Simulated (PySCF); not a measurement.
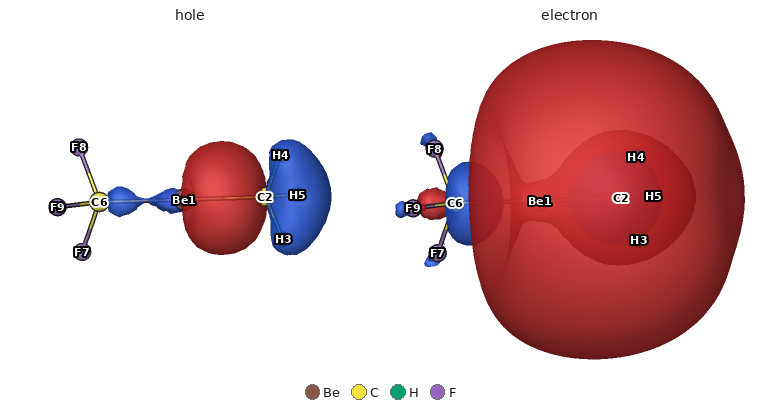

*BeMe(CF3) (C₂H₃BeF₃). Leading natural transition orbital pair of S₃ (CIS singlet states); the surfaces enclose about 78 % of each orbital's density.*

PySCF calculation, HF/def2-SVPD, gas phase; geometry: GFN2-xTB. No frequency check shows the geometry to be a minimum. GFN2-xTB bond lengths at metals and heavier atoms can be off by up to 0.1 Å and shapes distorted, which carries into these values.

Input

```python
import numpy as np
from pyscf import gto, scf, dft, tdscf
from pyscf.scf import atom_ks, atom_hf
from scipy.linalg import block_diag

def solve(mol, dm0=None, hcore=None):
    mf = scf.UHF(mol) if mol.spin else scf.RHF(mol)
    mf = mf.density_fit(auxbasis='def2-universal-jkfit')
    mf.conv_tol, mf.max_cycle = 1e-8, 80
    if hcore is not None:
        mf.get_hcore = lambda *args: hcore
    mf.kernel(dm0)
    if not mf.converged:
        mf = mf.newton().run(mf.mo_coeff, mf.mo_occ, max_cycle=30)
    assert mf.converged, 'SCF not converged'
    return mf

mol = gto.M(atom='''
Be     1.25837    -0.00521     0.02521
C      2.96333    -0.00476     0.01043
H      3.41724    -0.71682     0.70198
H      3.42319     0.94958     0.27036
H      3.40228    -0.25674    -0.95652
C     -0.54162    -0.00459     0.00866
F     -1.10854    -1.17903    -0.39360
F     -1.06728     0.92855    -0.83996
F     -1.13601     0.26169     1.20786
''', basis='def2-svpd', charge=0, spin=0, verbose=4)
mf = solve(mol)
td = mf.TDA()
td.nstates, td.singlet, td.conv_tol = 4, True, 1e-5
td.kernel()
td.analyze()
x, y = np.array([p[0] for p in td.xy]), np.array([p[1] + 0 * p[0] for p in td.xy])
f, mu = td.oscillator_strength(), td.transition_dipole()
nto = [td.get_nto(state=i + 1, verbose=4) for i in range(len(td.e))]
# spherically averaged free atoms, for the promolecule
atm = scf.atom_hf.get_atm_nrhf(mol)
pro = block_diag(*[(atm[a[0]][2] * atm[a[0]][3]) @ atm[a[0]][2].T for a in mol._atom])
np.savez('result.npz', e=td.e, f=f, ok=td.converged, w=[n[0] for n in nto], nto=[n[1] for n in nto], x=x, y=y, c=mf.mo_coeff, occ=mf.mo_occ, eps=mf.mo_energy, pro=pro, mu=mu)
```

Launched as:

```sh
OMP_NUM_THREADS=1 python input.py
```

The run took 36 s on 1 thread of Intel(R) Xeon(R) 6975P-C (Granite Rapids) (shared host), peak memory 0.26 GiB.

Question: Give its energy and the atoms that hole and electron lie on.

Answer: 9.09 eV (136 nm), f = 0.205 (bright), partly diffuse acceptor orbital; the leading pair carries 98 %; hole on C2 (55 %), Be1 (23 %) and H3, H4 and H5 (6 % each), electron on Be1 (43 %), C2 (17 %) and H3, H4 and H5 (11 % each) (atom shares of so diffuse an orbital are rough); their centroids lie 0.0 Å apart. In canonical orbitals it is mainly HOMO → LUMO+2 (78 %). The HOMO–LUMO gap is 14.11 eV.
